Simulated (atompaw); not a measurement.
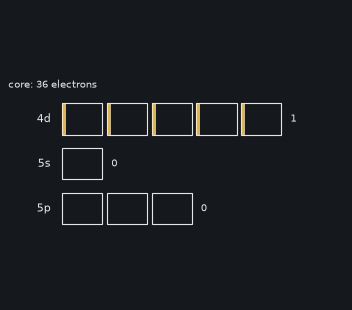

Fig. 1: The valence shells of the reference configuration: a box for each of the 2l + 1 orbitals, shaded by the share of the shell that is filled, with the electron count at the right.

**Zr: pseudopotential generation**

System: zirconium (Zr, Z = 40), core [Kr], reference valence 4d1 5s0 5p0 (an ion of charge +3), valence charge 4.
Method: PAW (atompaw) potential, PBE, scalar-relativistic, made with atompaw 4.2.0.5.

### Input
```
Zr 40
GGA-PBE scalarrelativistic loggrid 1500 logderivrange -4 5 226
5 5 4 0 0 0
5 0 0
5 1 0
4 2 1
0 0 0
c
c
c
c
v
c
c
c
v
c
v
2
3.00 2.65 2.80 3.00
y
-0.45
n
y
-0.8
n
y
-1.5
n
bloechl gaussian
3 0 ultrasoft
```

The lines that ask for output files, and the closing END, are left off the end of the input.

Launched with:
```bash
atompaw < Zr.input > Zr.log
```

### Output
```
 Completed calculations for Zr (AE)

 Exchange-correlation type: GGA, Perdew-Burke-Ernzerhof

 Radial integration grid is logarithmic
 r0 =   2.1400192E-04 h =   8.5600766E-03   n =      1500 rmax =   8.0000000E+01

 Scalar relativistic calculation

 AEatom converged in  24 iterations
   nz     =  40.00
   delta  =       1.323148300489E-15

 All Electron Orbital energies:
  n  l      occupancy      energy
  1  0      2.0000000E+00 -1.3121707E+03
  2  0      2.0000000E+00 -1.8358162E+02
  3  0      2.0000000E+00 -3.1790137E+01
  4  0      2.0000000E+00 -5.9938142E+00
  5  0      0.0000000E+00 -1.7854733E+00
  2  1      6.0000000E+00 -1.6392855E+02
  3  1      6.0000000E+00 -2.5387218E+01
  4  1      6.0000000E+00 -4.3490094E+00
  5  1      0.0000000E+00 -1.3940669E+00
  3  2      1.0000000E+01 -1.4881358E+01
  4  2      1.0000000E+00 -2.0728266E+00

 Total energy
   Total                    :    -7193.92333924241211

 ---
 Completed calculations for Zr (SC)

 Exchange-correlation type: GGA, Perdew-Burke-Ernzerhof

 Radial integration grid is logarithmic
 r0 =   2.1400192E-04 h =   8.5600766E-03   n =      1500 rmax =   8.0000000E+01

 Scalar relativistic calculation

 SCatom converged in   1 iterations
   nz     =  40.00
   delta  =       1.574596838548E-17

 Valence Electron Orbital energies:
  n  l      occupancy      energy
   5  0      0.0000000E+00 -1.7854733E+00
   5  1      0.0000000E+00 -1.3940669E+00
   4  2      1.0000000E+00 -2.0728266E+00

 Total energy
   Total                    :    -7193.92333924130435
   Valence                  :     -227.64741996637360

 PAW parameters:
       lmax =            2
         rc =    3.0145451773161365
        irc =         1117
   rc_shape =    2.6512681944529883
    rc_vloc =    2.8150029809591417
    rc_core =    3.0145451773161365

iter nodes cp cpmin cpmax 999 1 -6.0776875E+00 -1.0000000E+02 -5.5543571E+00
iter nodes del 999 1 1.1844878258254170
bsolv iter cp 1000 -5.9706555639915981
iter nodes cp cpmin cpmax 1000 1 -5.9706556E+00 -1.0000000E+02 -5.5543571E+00
iter nodes del 1000 1 0.88131086136793679
terminating projector 1000
```

### Outcome

| quantity | value |
| --- | --- |
| outcome | ended with an error |
| hardware | 1 CPU thread, shared host |
| wall time | 1.8 s |

### What went wrong

The generator stopped with the message “atompaw: terminating projector 1000”. In words: the iteration for the Blöchl projector did not settle.
